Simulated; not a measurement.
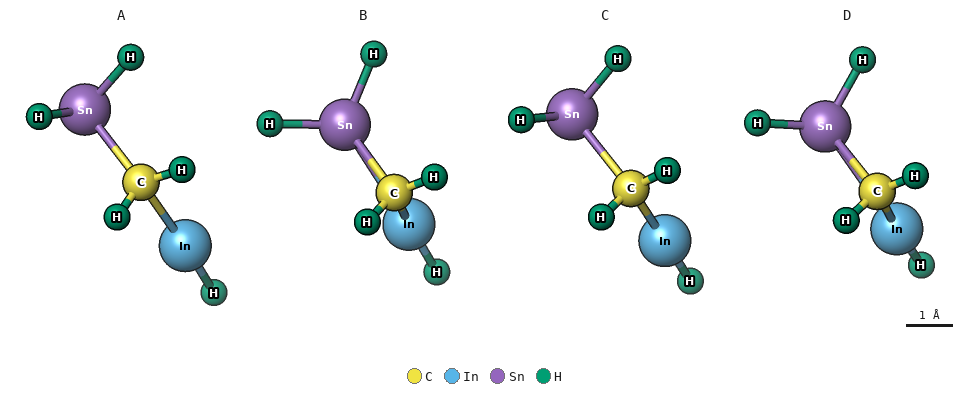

4 geometries from one relaxation of CH5InSn, in shuffled order. A ball-and-stick model, seen from a free direction.

The start comes from GFN2-xTB.

Theory: RKS PBE0-D4/def2-TZVP. Set-up: force threshold 0.005 eV/Å; at most 150 steps.

Question: Order the frames from highest to lowest energy.

Answer: A, C, D, B. They are steps 0, 4, 7, 20, at +109.9 kJ/mol, +50.9 kJ/mol, +4.83 kJ/mol relative to the last. The largest move after the best rigid fit is that of an H atom, 0.81 Å. Largest moves by element: H 0.81 Å, In 0.65 Å, Sn 0.56 Å, C 0.45 Å. Some distances before and after: In–Sn 3.761 → 2.732 Å, H–In 1.921 → 1.702 Å, C–In 2.285 → 2.151 Å, C–Sn 2.337 → 2.234 Å. New bonds form: In–Sn (3.76 → 2.73 Å). Bond angles that change, for instance: In–C–Sn 108.9° → 77.1°, C–Sn–H 81.0° → 109.4°, C–Sn–H 84.8° → 109.4°. Over 17 accepted moves (20 points after the start) the energy falls by 109.9 kJ/mol. Largest force component: 1.4 eV/Å at the start, 0.0024 eV/Å at the end. The line search rejected the trial steps at points 2, 8, 10 of the run, counted from 0. Cost: 2.1 min on 2 threads of Arm Neoverse V1 (shared host).
